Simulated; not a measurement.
Molecular dynamics of C$_{3}$H$_{7}$NTe (part 1 of 5)

- system: C$_{3}$H$_{7}$NTe
- method: RKS B3LYP-D4/def2-SVP

It belongs to a series of runs on one base structure; here: dynamics from the highest image of the converged band. Figures and captions count atoms from 1; the log counts them from 0 in places.

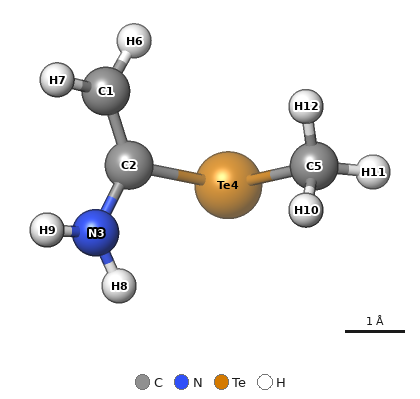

The input geometry (ball-and-stick view, seen on its broad side; atoms are numbered from 1 in the order of the input). Bond lengths as drawn: C–C 1.35 Å, C–H 1.09 to 1.10 Å, C–N 1.37 Å, C–Te 2.16 to 2.18 Å and H–N 1.01 Å.

The input:
```yaml
crystal:
  periodic: [false, false, false]
  atoms:
    - { symbol: C, position_ang: [-0.529059, 1.3628, 1.083645] }
    - { symbol: C, position_ang: [-0.329814, 0.038912, 0.928848] }
    - { symbol: "N", position_ang: [0.463486, -0.758149, 1.715438] }
    - { symbol: Te, position_ang: [-1.309017, -1.009442, -0.684601] }
    - { symbol: C, position_ang: [0.190711, -0.423086, -2.153854] }
    - { symbol: H, position_ang: [-1.213792, 1.912629, 0.440427] }
    - { symbol: H, position_ang: [-0.006836, 1.919614, 1.871217] }
    - { symbol: H, position_ang: [0.60622, -1.730955, 1.49291] }
    - { symbol: H, position_ang: [0.932219, -0.373566, 2.526596] }
    - { symbol: H, position_ang: [1.167745, -0.825741, -1.860563] }
    - { symbol: H, position_ang: [-0.11472, -0.840303, -3.123418] }
    - { symbol: H, position_ang: [0.219857, 0.671989, -2.202343] }
basis:
  gaussian: { orbitals: def2-SVP }
hamiltonian:
  xc: b3lyp
  dispersion: d4
md:
  timestep: 0.5
  n_steps: 102
  ensemble: nve
  temperature: 300.0
  initial_velocities: maxwell_boltzmann
  seed: 9091
```

Machine: 2 threads of Arm Neoverse N1, 16 GiB of memory available, shared host.

Launch command:
```bash
dft run input.yaml --threads 2 --pin off --max-ram 3072MiB --backend cpu --events-out ev --progress --plain --runs-dir out
```

Log:
```
Engine: dft, aarch64-unknown-linux-gnu
Functional definition: B3LYP
  parameter a0 = 0.2
  parameter ax = 0.72
  parameter ac = 0.81
  exchange = (1 - a0 - ax)*slater_x + ax*b88_x + a0*exact_x
  correlation = (1 - ac)*vwn_rpa_c + ac*lyp_c
1421 factors; integrals over basis functions are off by at most 4.1e-4 eV
mean field evaluation 1: about -11994.4205 eV, gradient 6.9e1 eV
mean field evaluation 2: about -11982.3620 eV, gradient 9.3e1 eV
mean field evaluation 4: about -12006.1725 eV, gradient 5.7e0 eV
mean field evaluation 8: about -12006.2892 eV, gradient 6.2e-1 eV
mean field evaluation 16: about -12006.2902 eV, gradient 3.7e-5 eV
mean field -12006.29019675 eV, -441.2230265748 hartree, gradient 3.7e-5 eV, S^2 0.000000; 0 other end points of the search recorded, 0 dependent functions left out
the calculation of the forces begins
reference -12006.29045039 eV, -441.2230358958 hartree; 28, 28 occupied and 89, 89 virtual orbitals, 1421 factors
md step     0: t =     0.00 fs  T =   300.0 K  F+E_penalty+E_count = -12006.75890583 eV  E_kin = 0.387780 eV  conserved = -12006.37112583 eV  (29 SCF iters)
these checks for a lower state are left out or cut short: starts, cluster_reference, orbital_swaps, neighbouring_geometries, increment
1421 factors; integrals over basis functions are off by at most 3.9e-4 eV
mean field -12006.27977426 eV, -441.2226435552 hartree, gradient 1.4e-5 eV, S^2 0.000000; 0 other end points of the search recorded, 0 dependent functions left out
the calculation of the forces begins
reference -12006.28002803 eV, -441.2226528810 hartree; 28, 28 occupied and 89, 89 virtual orbitals, 1421 factors
md step     1: t =     0.50 fs  T =   291.9 K  F+E_penalty+E_count = -12006.74822188 eV  E_kin = 0.377249 eV  conserved = -12006.37097284 eV  (33 SCF iters, 3 dispersion substeps)
[... from here on the SCF iterations and repeated set-up lines of each step are left out, up to the last step ...]
md step     2: t =     1.00 fs  T =   269.5 K  F+E_penalty+E_count = -12006.71880749 eV  E_kin = 0.348292 eV  conserved = -12006.37051527 eV  (33 SCF iters, 3 dispersion substeps)
md step     3: t =     1.50 fs  T =   238.2 K  F+E_penalty+E_count = -12006.67784664 eV  E_kin = 0.307943 eV  conserved = -12006.36990363 eV  (33 SCF iters, 3 dispersion substeps)
md step     4: t =     2.00 fs  T =   205.4 K  F+E_penalty+E_count = -12006.63486089 eV  E_kin = 0.265496 eV  conserved = -12006.36936458 eV  (34 SCF iters, 3 dispersion substeps)
md step     5: t =     2.50 fs  T =   177.3 K  F+E_penalty+E_count = -12006.59822447 eV  E_kin = 0.229127 eV  conserved = -12006.36909787 eV  (33 SCF iters, 3 dispersion substeps)
md step     6: t =     3.00 fs  T =   157.0 K  F+E_penalty+E_count = -12006.57212733 eV  E_kin = 0.202959 eV  conserved = -12006.36916802 eV  (33 SCF iters, 3 dispersion substeps)
md step     7: t =     3.50 fs  T =   144.0 K  F+E_penalty+E_count = -12006.55557847 eV  E_kin = 0.186105 eV  conserved = -12006.36947316 eV  (33 SCF iters, 3 dispersion substeps)
md step     8: t =     4.00 fs  T =   134.7 K  F+E_penalty+E_count = -12006.54391379 eV  E_kin = 0.174098 eV  conserved = -12006.36981537 eV  (33 SCF iters, 3 dispersion substeps)
md step     9: t =     4.50 fs  T =   125.2 K  F+E_penalty+E_count = -12006.53179090 eV  E_kin = 0.161778 eV  conserved = -12006.37001302 eV  (32 SCF iters, 3 dispersion substeps)
md step    10: t =     5.00 fs  T =   113.0 K  F+E_penalty+E_count = -12006.51600439 eV  E_kin = 0.146027 eV  conserved = -12006.36997750 eV  (33 SCF iters, 3 dispersion substeps)
md step    11: t =     5.50 fs  T =    98.4 K  F+E_penalty+E_count = -12006.49692756 eV  E_kin = 0.127200 eV  conserved = -12006.36972748 eV  (33 SCF iters, 3 dispersion substeps)
md step    12: t =     6.00 fs  T =    84.3 K  F+E_penalty+E_count = -12006.47829212 eV  E_kin = 0.108929 eV  conserved = -12006.36936268 eV  (33 SCF iters, 3 dispersion substeps)
md step    13: t =     6.50 fs  T =    74.8 K  F+E_penalty+E_count = -12006.46567249 eV  E_kin = 0.096652 eV  conserved = -12006.36902019 eV  (26 SCF iters, 3 dispersion substeps)
md step    14: t =     7.00 fs  T =    73.9 K  F+E_penalty+E_count = -12006.46435119 eV  E_kin = 0.095525 eV  conserved = -12006.36882571 eV  (25 SCF iters, 3 dispersion substeps)
md step    15: t =     7.50 fs  T =    83.9 K  F+E_penalty+E_count = -12006.47734687 eV  E_kin = 0.108498 eV  conserved = -12006.36884923 eV  (26 SCF iters, 3 dispersion substeps)
md step    16: t =     8.00 fs  T =   104.6 K  F+E_penalty+E_count = -12006.50429889 eV  E_kin = 0.135214 eV  conserved = -12006.36908442 eV  (25 SCF iters, 3 dispersion substeps)
md step    17: t =     8.50 fs  T =   133.1 K  F+E_penalty+E_count = -12006.54153277 eV  E_kin = 0.172070 eV  conserved = -12006.36946256 eV  (34 SCF iters, 3 dispersion substeps)
md step    18: t =     9.00 fs  T =   165.0 K  F+E_penalty+E_count = -12006.58311092 eV  E_kin = 0.213222 eV  conserved = -12006.36988867 eV  (31 SCF iters, 3 dispersion substeps)
md step    19: t =     9.50 fs  T =   195.0 K  F+E_penalty+E_count = -12006.62232971 eV  E_kin = 0.252056 eV  conserved = -12006.37027355 eV  (33 SCF iters, 3 dispersion substeps)
md step    20: t =    10.00 fs  T =   218.6 K  F+E_penalty+E_count = -12006.65315802 eV  E_kin = 0.282610 eV  conserved = -12006.37054774 eV  (33 SCF iters, 3 dispersion substeps)
md step    21: t =    10.50 fs  T =   232.6 K  F+E_penalty+E_count = -12006.67137838 eV  E_kin = 0.300719 eV  conserved = -12006.37065984 eV  (33 SCF iters, 3 dispersion substeps)
md step    22: t =    11.00 fs  T =   235.8 K  F+E_penalty+E_count = -12006.67540255 eV  E_kin = 0.304822 eV  conserved = -12006.37058006 eV  (33 SCF iters, 3 dispersion substeps)
md step    23: t =    11.50 fs  T =   229.3 K  F+E_penalty+E_count = -12006.66668930 eV  E_kin = 0.296370 eV  conserved = -12006.37031916 eV  (33 SCF iters, 3 dispersion substeps)
md step    24: t =    12.00 fs  T =   216.3 K  F+E_penalty+E_count = -12006.64949233 eV  E_kin = 0.279540 eV  conserved = -12006.36995187 eV  (32 SCF iters, 3 dispersion substeps)
md step    25: t =    12.50 fs  T =   201.1 K  F+E_penalty+E_count = -12006.62961949 eV  E_kin = 0.260003 eV  conserved = -12006.36961600 eV  (33 SCF iters, 3 dispersion substeps)
md step    26: t =    13.00 fs  T =   187.9 K  F+E_penalty+E_count = -12006.61228713 eV  E_kin = 0.242829 eV  conserved = -12006.36945789 eV  (33 SCF iters, 3 dispersion substeps)
md step    27: t =    13.50 fs  T =   178.2 K  F+E_penalty+E_count = -12006.59993360 eV  E_kin = 0.230395 eV  conserved = -12006.36953900 eV  (33 SCF iters, 3 dispersion substeps)
md step    28: t =    14.00 fs  T =   171.4 K  F+E_penalty+E_count = -12006.59134047 eV  E_kin = 0.221559 eV  conserved = -12006.36978143 eV  (32 SCF iters, 3 dispersion substeps)
md step    29: t =    14.50 fs  T =   164.6 K  F+E_penalty+E_count = -12006.58282339 eV  E_kin = 0.212812 eV  conserved = -12006.37001154 eV  (33 SCF iters, 3 dispersion substeps)
md step    30: t =    15.00 fs  T =   155.3 K  F+E_penalty+E_count = -12006.57083420 eV  E_kin = 0.200759 eV  conserved = -12006.37007521 eV  (33 SCF iters, 3 dispersion substeps)
md step    31: t =    15.50 fs  T =   142.6 K  F+E_penalty+E_count = -12006.55428868 eV  E_kin = 0.184358 eV  conserved = -12006.36993092 eV  (33 SCF iters, 3 dispersion substeps)
md step    32: t =    16.00 fs  T =   128.1 K  F+E_penalty+E_count = -12006.53523996 eV  E_kin = 0.165584 eV  conserved = -12006.36965582 eV  (33 SCF iters, 3 dispersion substeps)
md step    33: t =    16.50 fs  T =   114.8 K  F+E_penalty+E_count = -12006.51777827 eV  E_kin = 0.148401 eV  conserved = -12006.36937678 eV  (33 SCF iters, 3 dispersion substeps)
md step    34: t =    17.00 fs  T =   105.9 K  F+E_penalty+E_count = -12006.50613957 eV  E_kin = 0.136948 eV  conserved = -12006.36919141 eV  (33 SCF iters, 3 dispersion substeps)
md step    35: t =    17.50 fs  T =   103.7 K  F+E_penalty+E_count = -12006.50319857 eV  E_kin = 0.134067 eV  conserved = -12006.36913127 eV  (26 SCF iters, 3 dispersion substeps)
md step    36: t =    18.00 fs  T =   108.9 K  F+E_penalty+E_count = -12006.50992748 eV  E_kin = 0.140752 eV  conserved = -12006.36917570 eV  (33 SCF iters, 3 dispersion substeps)
md step    37: t =    18.50 fs  T =   121.0 K  F+E_penalty+E_count = -12006.52565359 eV  E_kin = 0.156365 eV  conserved = -12006.36928878 eV  (34 SCF iters, 3 dispersion substeps)
md step    38: t =    19.00 fs  T =   138.6 K  F+E_penalty+E_count = -12006.54858639 eV  E_kin = 0.179140 eV  conserved = -12006.36944607 eV  (30 SCF iters, 3 dispersion substeps)
md step    39: t =    19.50 fs  T =   159.8 K  F+E_penalty+E_count = -12006.57620682 eV  E_kin = 0.206569 eV  conserved = -12006.36963832 eV  (33 SCF iters, 3 dispersion substeps)
md step    40: t =    20.00 fs  T =   182.3 K  F+E_penalty+E_count = -12006.60544633 eV  E_kin = 0.235588 eV  conserved = -12006.36985838 eV  (33 SCF iters, 3 dispersion substeps)
md step    41: t =    20.50 fs  T =   203.3 K  F+E_penalty+E_count = -12006.63284222 eV  E_kin = 0.262759 eV  conserved = -12006.37008367 eV  (34 SCF iters, 3 dispersion substeps)
md step    42: t =    21.00 fs  T =   220.2 K  F+E_penalty+E_count = -12006.65491412 eV  E_kin = 0.284644 eV  conserved = -12006.37026992 eV  (34 SCF iters, 3 dispersion substeps)
md step    43: t =    21.50 fs  T =   230.9 K  F+E_penalty+E_count = -12006.66885667 eV  E_kin = 0.298496 eV  conserved = -12006.37036057 eV  (33 SCF iters, 3 dispersion substeps)
md step    44: t =    22.00 fs  T =   234.5 K  F+E_penalty+E_count = -12006.67338580 eV  E_kin = 0.303070 eV  conserved = -12006.37031571 eV  (33 SCF iters, 3 dispersion substeps)
md step    45: t =    22.50 fs  T =   231.4 K  F+E_penalty+E_count = -12006.66930408 eV  E_kin = 0.299158 eV  conserved = -12006.37014604 eV  (34 SCF iters, 3 dispersion substeps)
md step    46: t =    23.00 fs  T =   223.9 K  F+E_penalty+E_count = -12006.65928981 eV  E_kin = 0.289363 eV  conserved = -12006.36992649 eV  (32 SCF iters, 3 dispersion substeps)
md step    47: t =    23.50 fs  T =   214.3 K  F+E_penalty+E_count = -12006.64674606 eV  E_kin = 0.276983 eV  conserved = -12006.36976276 eV  (33 SCF iters, 3 dispersion substeps)
md step    48: t =    24.00 fs  T =   204.6 K  F+E_penalty+E_count = -12006.63421700 eV  E_kin = 0.264492 eV  conserved = -12006.36972458 eV  (33 SCF iters, 3 dispersion substeps)
md step    49: t =    24.50 fs  T =   195.4 K  F+E_penalty+E_count = -12006.62234402 eV  E_kin = 0.252545 eV  conserved = -12006.36979908 eV  (33 SCF iters, 3 dispersion substeps)
md step    50: t =    25.00 fs  T =   185.8 K  F+E_penalty+E_count = -12006.61003223 eV  E_kin = 0.240124 eV  conserved = -12006.36990795 eV  (33 SCF iters, 3 dispersion substeps)
md step    51: t =    25.50 fs  T =   174.5 K  F+E_penalty+E_count = -12006.59559092 eV  E_kin = 0.225622 eV  conserved = -12006.36996927 eV  (32 SCF iters, 3 dispersion substeps)
md step    52: t =    26.00 fs  T =   160.9 K  F+E_penalty+E_count = -12006.57797525 eV  E_kin = 0.208032 eV  conserved = -12006.36994331 eV  (33 SCF iters, 3 dispersion substeps)
md step    53: t =    26.50 fs  T =   145.1 K  F+E_penalty+E_count = -12006.55744161 eV  E_kin = 0.187606 eV  conserved = -12006.36983527 eV  (33 SCF iters, 3 dispersion substeps)
md step    54: t =    27.00 fs  T =   128.3 K  F+E_penalty+E_count = -12006.53553444 eV  E_kin = 0.165862 eV  conserved = -12006.36967293 eV  (33 SCF iters, 3 dispersion substeps)
md step    55: t =    27.50 fs  T =   112.3 K  F+E_penalty+E_count = -12006.51470055 eV  E_kin = 0.145212 eV  conserved = -12006.36948828 eV  (33 SCF iters, 3 dispersion substeps)
md step    56: t =    28.00 fs  T =    99.4 K  F+E_penalty+E_count = -12006.49780172 eV  E_kin = 0.128490 eV  conserved = -12006.36931138 eV  (34 SCF iters, 3 dispersion substeps)
md step    57: t =    28.50 fs  T =    91.6 K  F+E_penalty+E_count = -12006.48762272 eV  E_kin = 0.118450 eV  conserved = -12006.36917272 eV  (30 SCF iters, 3 dispersion substeps)
md step    58: t =    29.00 fs  T =    90.7 K  F+E_penalty+E_count = -12006.48636486 eV  E_kin = 0.117261 eV  conserved = -12006.36910371 eV  (33 SCF iters, 3 dispersion substeps)
md step    59: t =    29.50 fs  T =    97.5 K  F+E_penalty+E_count = -12006.49513309 eV  E_kin = 0.126002 eV  conserved = -12006.36913145 eV  (26 SCF iters, 3 dispersion substeps)
md step    60: t =    30.00 fs  T =   111.6 K  F+E_penalty+E_count = -12006.51349927 eV  E_kin = 0.144229 eV  conserved = -12006.36927073 eV  (27 SCF iters, 3 dispersion substeps)
md step    61: t =    30.50 fs  T =   131.3 K  F+E_penalty+E_count = -12006.53928343 eV  E_kin = 0.169771 eV  conserved = -12006.36951228 eV  (33 SCF iters, 3 dispersion substeps)
md step    62: t =    31.00 fs  T =   153.9 K  F+E_penalty+E_count = -12006.56872181 eV  E_kin = 0.198906 eV  conserved = -12006.36981539 eV  (33 SCF iters, 3 dispersion substeps)
md step    63: t =    31.50 fs  T =   175.6 K  F+E_penalty+E_count = -12006.59713341 eV  E_kin = 0.227025 eV  conserved = -12006.37010807 eV  (33 SCF iters, 3 dispersion substeps)
md step    64: t =    32.00 fs  T =   193.2 K  F+E_penalty+E_count = -12006.62006160 eV  E_kin = 0.249760 eV  conserved = -12006.37030139 eV  (33 SCF iters, 3 dispersion substeps)
md step    65: t =    32.50 fs  T =   204.5 K  F+E_penalty+E_count = -12006.63463750 eV  E_kin = 0.264313 eV  conserved = -12006.37032434 eV  (33 SCF iters, 3 dispersion substeps)
md step    66: t =    33.00 fs  T =   209.2 K  F+E_penalty+E_count = -12006.64063581 eV  E_kin = 0.270470 eV  conserved = -12006.37016603 eV  (33 SCF iters, 3 dispersion substeps)
md step    67: t =    33.50 fs  T =   209.4 K  F+E_penalty+E_count = -12006.64057891 eV  E_kin = 0.270675 eV  conserved = -12006.36990379 eV  (33 SCF iters, 3 dispersion substeps)
md step    68: t =    34.00 fs  T =   208.0 K  F+E_penalty+E_count = -12006.63851595 eV  E_kin = 0.268835 eV  conserved = -12006.36968046 eV  (32 SCF iters, 3 dispersion substeps)
md step    69: t =    34.50 fs  T =   207.5 K  F+E_penalty+E_count = -12006.63786205 eV  E_kin = 0.268237 eV  conserved = -12006.36962458 eV  (33 SCF iters, 3 dispersion substeps)
md step    70: t =    35.00 fs  T =   208.7 K  F+E_penalty+E_count = -12006.63947670 eV  E_kin = 0.269710 eV  conserved = -12006.36976660 eV  (33 SCF iters, 3 dispersion substeps)
md step    71: t =    35.50 fs  T =   209.8 K  F+E_penalty+E_count = -12006.64120578 eV  E_kin = 0.271186 eV  conserved = -12006.37001945 eV  (33 SCF iters, 3 dispersion substeps)
md step    72: t =    36.00 fs  T =   208.1 K  F+E_penalty+E_count = -12006.63916875 eV  E_kin = 0.268928 eV  conserved = -12006.37024081 eV  (33 SCF iters, 3 dispersion substeps)
md step    73: t =    36.50 fs  T =   200.8 K  F+E_penalty+E_count = -12006.62989900 eV  E_kin = 0.259579 eV  conserved = -12006.37032002 eV  (33 SCF iters, 3 dispersion substeps)
md step    74: t =    37.00 fs  T =   187.1 K  F+E_penalty+E_count = -12006.61205805 eV  E_kin = 0.241833 eV  conserved = -12006.37022517 eV  (33 SCF iters, 3 dispersion substeps)
md step    75: t =    37.50 fs  T =   167.9 K  F+E_penalty+E_count = -12006.58698984 eV  E_kin = 0.216995 eV  conserved = -12006.36999472 eV  (32 SCF iters, 3 dispersion substeps)
md step    76: t =    38.00 fs  T =   145.8 K  F+E_penalty+E_count = -12006.55818768 eV  E_kin = 0.188486 eV  conserved = -12006.36970184 eV  (31 SCF iters, 3 dispersion substeps)
md step    77: t =    38.50 fs  T =   124.4 K  F+E_penalty+E_count = -12006.53018622 eV  E_kin = 0.160765 eV  conserved = -12006.36942110 eV  (33 SCF iters, 3 dispersion substeps)
md step    78: t =    39.00 fs  T =   106.9 K  F+E_penalty+E_count = -12006.50738350 eV  E_kin = 0.138172 eV  conserved = -12006.36921165 eV  (33 SCF iters, 3 dispersion substeps)
md step    79: t =    39.50 fs  T =    95.9 K  F+E_penalty+E_count = -12006.49307975 eV  E_kin = 0.123968 eV  conserved = -12006.36911192 eV  (27 SCF iters, 3 dispersion substeps)
md step    80: t =    40.00 fs  T =    92.6 K  F+E_penalty+E_count = -12006.48884127 eV  E_kin = 0.119702 eV  conserved = -12006.36913926 eV  (26 SCF iters, 3 dispersion substeps)
md step    81: t =    40.50 fs  T =    96.7 K  F+E_penalty+E_count = -12006.49422418 eV  E_kin = 0.124938 eV  conserved = -12006.36928627 eV  (26 SCF iters, 3 dispersion substeps)
md step    82: t =    41.00 fs  T =   106.3 K  F+E_penalty+E_count = -12006.50690203 eV  E_kin = 0.137383 eV  conserved = -12006.36951904 eV  (33 SCF iters, 3 dispersion substeps)
md step    83: t =    41.50 fs  T =   118.7 K  F+E_penalty+E_count = -12006.52322553 eV  E_kin = 0.153447 eV  conserved = -12006.36977818 eV  (33 SCF iters, 3 dispersion substeps)
md step    84: t =    42.00 fs  T =   130.9 K  F+E_penalty+E_count = -12006.53917932 eV  E_kin = 0.169190 eV  conserved = -12006.36998899 eV  (32 SCF iters, 3 dispersion substeps)
md step    85: t =    42.50 fs  T =   140.4 K  F+E_penalty+E_count = -12006.55156115 eV  E_kin = 0.181479 eV  conserved = -12006.37008183 eV  (33 SCF iters, 3 dispersion substeps)
md step    86: t =    43.00 fs  T =   146.2 K  F+E_penalty+E_count = -12006.55904704 eV  E_kin = 0.189025 eV  conserved = -12006.37002167 eV  (32 SCF iters, 3 dispersion substeps)
md step    87: t =    43.50 fs  T =   149.2 K  F+E_penalty+E_count = -12006.56269335 eV  E_kin = 0.192859 eV  conserved = -12006.36983416 eV  (32 SCF iters, 3 dispersion substeps)
md step    88: t =    44.00 fs  T =   151.5 K  F+E_penalty+E_count = -12006.56549187 eV  E_kin = 0.195881 eV  conserved = -12006.36961095 eV  (33 SCF iters, 3 dispersion substeps)
md step    89: t =    44.50 fs  T =   155.9 K  F+E_penalty+E_count = -12006.57093086 eV  E_kin = 0.201454 eV  conserved = -12006.36947729 eV  (33 SCF iters, 3 dispersion substeps)
md step    90: t =    45.00 fs  T =   163.7 K  F+E_penalty+E_count = -12006.58108461 eV  E_kin = 0.211559 eV  conserved = -12006.36952531 eV  (33 SCF iters, 3 dispersion substeps)
md step    91: t =    45.50 fs  T =   174.4 K  F+E_penalty+E_count = -12006.59523649 eV  E_kin = 0.225484 eV  conserved = -12006.36975210 eV  (33 SCF iters, 3 dispersion substeps)
md step    92: t =    46.00 fs  T =   185.6 K  F+E_penalty+E_count = -12006.60993443 eV  E_kin = 0.239880 eV  conserved = -12006.37005488 eV  (32 SCF iters, 3 dispersion substeps)
md step    93: t =    46.50 fs  T =   193.6 K  F+E_penalty+E_count = -12006.62053252 eV  E_kin = 0.250238 eV  conserved = -12006.37029470 eV  (33 SCF iters, 3 dispersion substeps)
md step    94: t =    47.00 fs  T =   195.7 K  F+E_penalty+E_count = -12006.62328842 eV  E_kin = 0.252911 eV  conserved = -12006.37037766 eV  (33 SCF iters, 3 dispersion substeps)
md step    95: t =    47.50 fs  T =   190.7 K  F+E_penalty+E_count = -12006.61681875 eV  E_kin = 0.246526 eV  conserved = -12006.37029325 eV  (34 SCF iters, 3 dispersion substeps)
md step    96: t =    48.00 fs  T =   179.7 K  F+E_penalty+E_count = -12006.60232114 eV  E_kin = 0.232226 eV  conserved = -12006.37009490 eV  (30 SCF iters, 3 dispersion substeps)
md step    97: t =    48.50 fs  T =   164.7 K  F+E_penalty+E_count = -12006.58280726 eV  E_kin = 0.212951 eV  conserved = -12006.36985594 eV  (34 SCF iters, 3 dispersion substeps)
md step    98: t =    49.00 fs  T =   148.8 K  F+E_penalty+E_count = -12006.56198472 eV  E_kin = 0.192348 eV  conserved = -12006.36963681 eV  (32 SCF iters, 3 dispersion substeps)
md step    99: t =    49.50 fs  T =   134.5 K  F+E_penalty+E_count = -12006.54329242 eV  E_kin = 0.173817 eV  conserved = -12006.36947572 eV  (32 SCF iters, 3 dispersion substeps)
md step   100: t =    50.00 fs  T =   123.7 K  F+E_penalty+E_count = -12006.52926883 eV  E_kin = 0.159877 eV  conserved = -12006.36939165 eV  (26 SCF iters, 3 dispersion substeps)
```

Cost: the B3LYP-D4/def2-SVP dynamics run behind this (12 atoms in its input) took 12 min on 2 threads of Arm Neoverse N1. The machine was shared with other jobs. The program was a development build.
